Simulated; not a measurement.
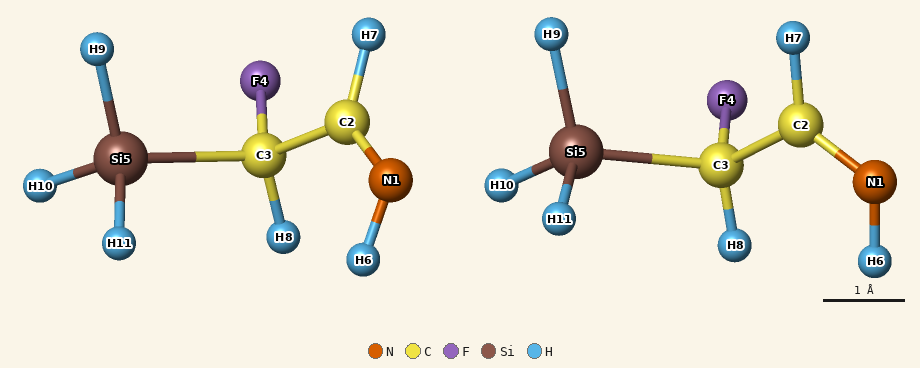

Two geometries of C₂H₆FNSi (coarse preliminary run), drawn at one scale. One is the start of a relaxation, the other its converged end. A ball-and-stick model, seen at a tilt.

Level of theory: RKS PBE-D4/def2-SVP. Set-up: force threshold 0.03 eV/Å; at most 200 steps.

### Which of the two is the end point?

The left one is the relaxed one. The start comes from a force field. H6 moves most after the best rigid fit: 0.84 Å. Largest moves by element: H 0.84 Å, N 0.42 Å, F 0.26 Å, C 0.21 Å, Si 0.13 Å. Some distances before and after: C3–H8 1.038 → 1.116 Å, C3–Si5 1.876 → 1.933 Å, Si5–H10 1.455 → 1.501 Å, N1–C2 1.242 → 1.280 Å. Bond angles that change, for instance: N1–C2–C3 122.8° → 128.1°, C2–N1–H6 115.2° → 110.4°, C3–C2–H7 117.2° → 113.2°. Among other motions, groups turn about C2–C3 by about 40°. After 13 accepted moves (14 points after the start) the energy has fallen by 8.56 kcal/mol. The largest force component goes from 2.8 to 0.019 eV/Å. The line search rejected the trial step at point 9 of the run, counted from 0. The run took 16 s on 4 threads of Arm Neoverse V2, with other jobs on the host.
